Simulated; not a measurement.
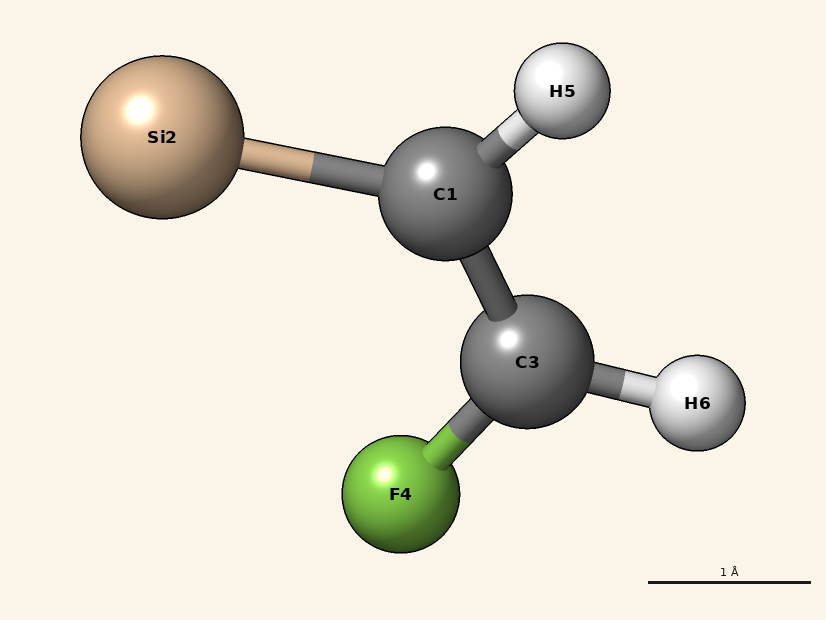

Charge +1, singlet. The geometry was computed by an optimisation with PBE0-D4/def2-TZVP. No frequency run is at hand to confirm it as a minimum.

Which atoms are bonded, and how long are the bonds?

```
  bond  length (Å)
C1–Si2       1.791
 C1–C3       1.351
 C1–H5       1.091
 C3–F4       1.303
 C3–H6       1.088
```

Cost: a run of the PBE0-D4/def2-TZVP calculation behind this (6 atoms in its input) took 24 s of wall time on 2 threads of Arm Neoverse V2. The host was shared, so the time is rough. The program was a development build.
